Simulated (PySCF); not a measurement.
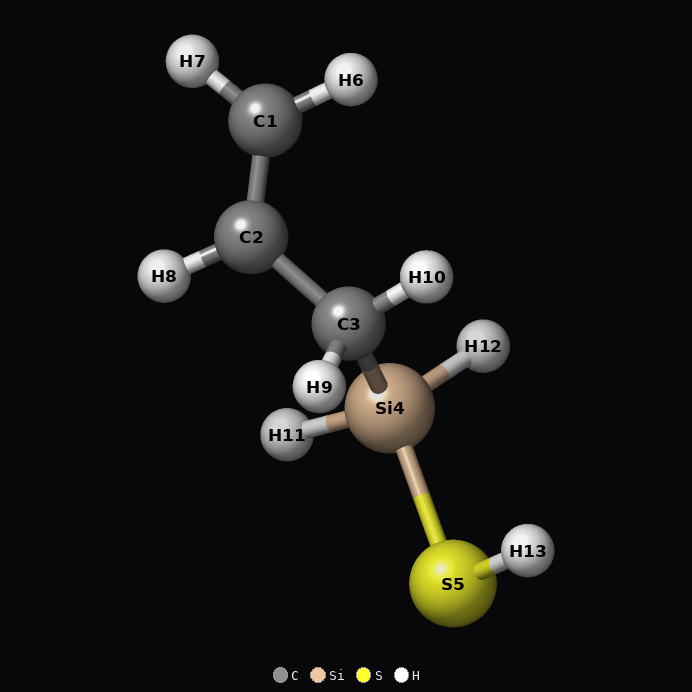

Geometry: a distorted geometry made from a computed GFN2-xTB structure, not a minimum. Properties computed with B3LYP/pcJ-1 indirect spin-spin coupling, non-relativistic, gas phase (PySCF 2.14.0). Isotopes: 13C, 1H, 33S, 29Si.

Give the spin–spin coupling constants of these pairs, with the number of bonds between them: Si4/S5, Si4/H10, Si4/H9, C1/Si4.

```tsv
pair	bonds apart	J (Hz)
Si4, S5	1	21.6
Si4, H10	2	5.1
Si4, H9	2	10.7
C1, Si4	3	−6.8
```

Run time: the B3LYP/pcJ-1 indirect spin-spin coupling run behind this (13 atoms in its input) took 34 s (wall time) on one thread (processor not recorded).
